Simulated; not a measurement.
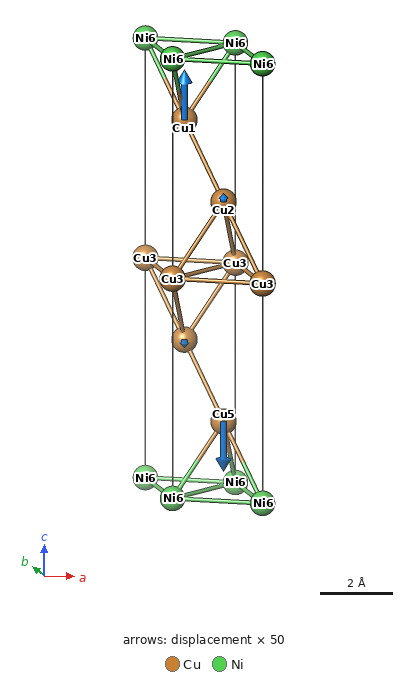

This is a relaxation of a crystal of Cu5Ni (a generated structure, set up in P-3m1) (coarse preliminary run). The starting structure is drawn; blue arrows show the displacements (the part carried along by the change of the cell is left out), magnified 50 times.

Style: ball-and-stick. Shown: the cell of the calculation, slightly off an axis.

Method: DFT PBE, scalar-relativistic, plane waves, PAW. Settings: plane-wave cutoff 420 eV; k-point mesh 6 × 6 × 2; occupations gaussian; smearing width 0.1 eV; collinear spin; cell and atoms relaxed; force threshold 0.04 eV/Å; at most 70 steps.

Q: What did the optimiser do to the structure, and how much energy did it gain?

A: The largest moves relative to the cell, 0.029 Å, are those of Cu atoms. Ni stays in place. Cell: a = b 2.593 → 2.565 Å (−1.1 %), c 12.701 → 12.351 Å (−2.8 %). Volume −4.8 %. Among the contacts that change: Cu–Ni 2.593 → 2.512 Å, Cu–Cu 2.593 → 2.540 Å, Ni–Ni 2.593 → 2.565 Å, Cu–Cu 2.593 → 2.565 Å. The space group stays P-3m1 (No. 164). Over 3 accepted moves (4 points after the start) the energy falls by 94.9 meV per cell of the calculation. Largest force component: 0.24 eV/Å at the start, 0.0012 eV/Å at the end. Pressure: −6.66 GPa at the start and 0.02 GPa at the end. At 1 point the geometry stayed and the basis and grid were re-selected for the new cell (energy shift of 2.8 meV per cell of the calculation at most each time). The program noted that the starting moments weren't kept. The run may lie on a higher electronic state than the lowest, so the end point isn't shown to be the ground-state structure.

Limits of the set-up: the k-point mesh is coarse for a cell with partly filled bands.

Cost: the PBE cell relaxation behind this (6 atoms in its input) took 3.6 min (wall time) on one thread of Intel Xeon at 2.5 GHz (Skylake/Cascade Lake), with a peak memory of 0.48 GiB. Command: `dft run input.yaml --threads 1 --pin off --max-ram 2560MiB --backend cpu --events-out ev --progress --plain --runs-dir out`. The host was shared, so the time is rough. The program was a development build.
